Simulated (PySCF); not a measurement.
**Frequency calculation of CH3BF2O**

CH3BF2O, computed with RKS PBE0-D4/def2-TZVP, density fitting (PySCF 2.14.0).

The geometry comes from this level: PBE0-D4/def2-TZVP.

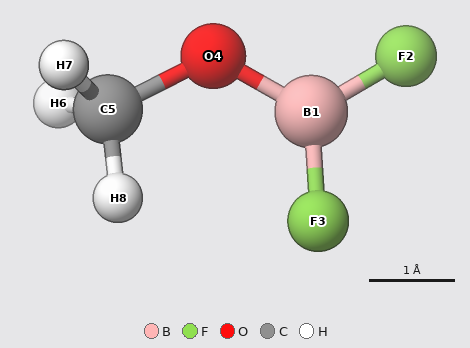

The input geometry (ball-and-stick view, seen at a tilt; atoms are numbered from 1 in the order of the input). Bond lengths as drawn: B–F 1.32 to 1.33 Å, B–O 1.34 Å, C–H 1.09 Å and C–O 1.42 Å.

Key numbers:

- outcome: converged
- total energy: −9241.9341 eV
- hardware: 4 threads of AMD EPYC, 180 GiB of memory available, shared host
- wall time: 5.3 min (CPU time 19 min)
- peak memory: 2.3 GiB

Input file:
```python
import json, numpy as np
from pyscf import gto, scf, dft, mp, cc
EV, BOHR = 27.211386245988, 0.529177210903
mol = gto.M(atom="""
B -0.970026 0.248048 -0.623583
F -1.534088 1.047721 -1.510243
F -0.960767 -1.055055 -0.881474
O -0.436714 0.775580 0.483944
C 0.184881 -0.012164 1.484159
H -0.373616 0.099138 2.414855
H 1.200078 0.357701 1.634249
H 0.219950 -1.066800 1.205989
""", basis="def2-tzvp", charge=0, spin=0, max_memory=8670, verbose=0)
def mean_field(mol, dm=None):
    mf = dft.RKS(mol, xc="pbe0").density_fit()
    mf.conv_tol = 1e-9; mf.grids.level = 4
    mf.kernel(dm0=dm)
    if not mf.converged: mf = mf.newton().run(mf.mo_coeff, mf.mo_occ)
    assert mf.converged
    return mf
def d4(mol):
    from pyscf.dispersion.dftd4 import DFTD4Dispersion
    real = gto.M(atom=[(mol.atom_pure_symbol(i), mol.atom_coord(i)) for i in range(8)], unit='B', charge=mol.charge, spin=None, basis='def2-svp', verbose=0)
    r = DFTD4Dispersion(real, xc="pbe0", atm=True).get_dispersion(grad=True); return r["energy"], r["gradient"]
def energy_and_gradient(mol, dm=None):
    mf = mean_field(mol, dm); e, g = d4(mol)
    return mf, (mf.e_tot + e) * EV, (mf.nuc_grad_method().kernel()[:8] + g) * EV / BOHR
out = {}
from pyscf.hessian import thermo
mf = mean_field(mol); n = mol.natm; h = mf.Hessian().kernel(); x0 = mol.atom_coords()
for i in range(n):
    for a in range(3):
        g = []
        for s in (1, -1):
            x = x0.copy(); x[i, a] += s * 0.005; g.append(d4(mol.set_geom_(x, unit='B', inplace=False))[1])
        h[i, :, a, :] += (g[0] - g[1]) / 0.01
for i in range(n): h[i, i] -= h[i].sum(0)  # translational sum rule: the analytic Hessian lacks the grid's response
w = thermo.harmonic_analysis(mol, h, imaginary_freq=False)['freq_wavenumber']; r = w[w > 0] * 1.239842e-4; T = [298.15, 498.15, 698.15, 898.15]
print("Vibrations: " + " ".join(f"{a:.2f}" for a in w) + f" cm⁻¹, zero-point energy {r.sum() / 2:.6f} eV")
A = [r.sum() / 2 + 8.617333e-5 * t * np.log(1 - np.exp(-r / 8.617333e-5 / t)).sum() for t in T]
out.update(energy=(mf.e_tot + d4(mol)[0]) * EV, converged=True, hessian=(h.transpose(0, 2, 1, 3).reshape(3 * n, -1) * EV / BOHR**2).round(5).tolist(), temperatures=T, free_energy=A)
out['s2'] = mf.spin_square()[0]; out['nelec'] = mol.nelec
print(f"Total energy {out['energy']:.6f} eV, <S^2> {out['s2']:.4f}")
json.dump(out, open("out.json", "w"), default=float)
```

Launched with:
```bash
OMP_NUM_THREADS=4 python run.py
```

What the program printed:
```
Vibrations: 59.89 160.29 240.59 448.64 530.85 681.29 825.55 1124.27 1191.17 1206.43 1421.14 1452.81 1495.43 1504.50 1552.74 3057.19 3138.33 3144.07 cm⁻¹, zero-point energy 1.440398 eV
Total energy -9241.934086 eV, <S^2> 0.0000
```

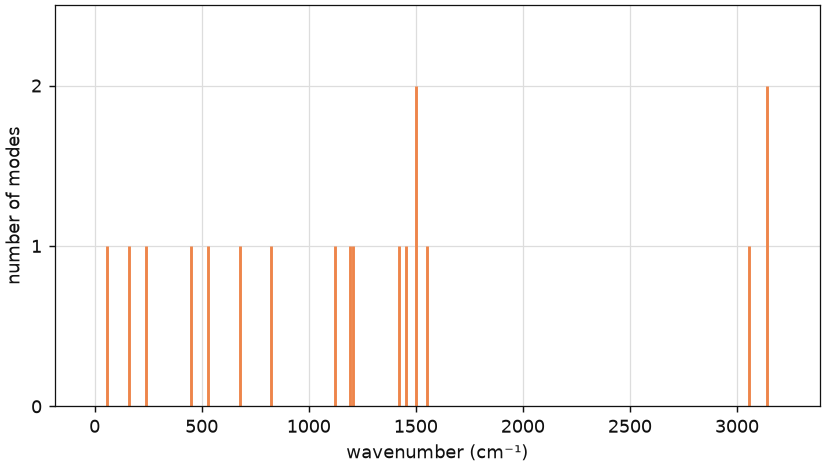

Harmonic vibrational wavenumbers from the force constants; neighbouring modes closer than 14 cm⁻¹ are counted in one stick. 18 modes from 60 to 3144 cm⁻¹, none imaginary.
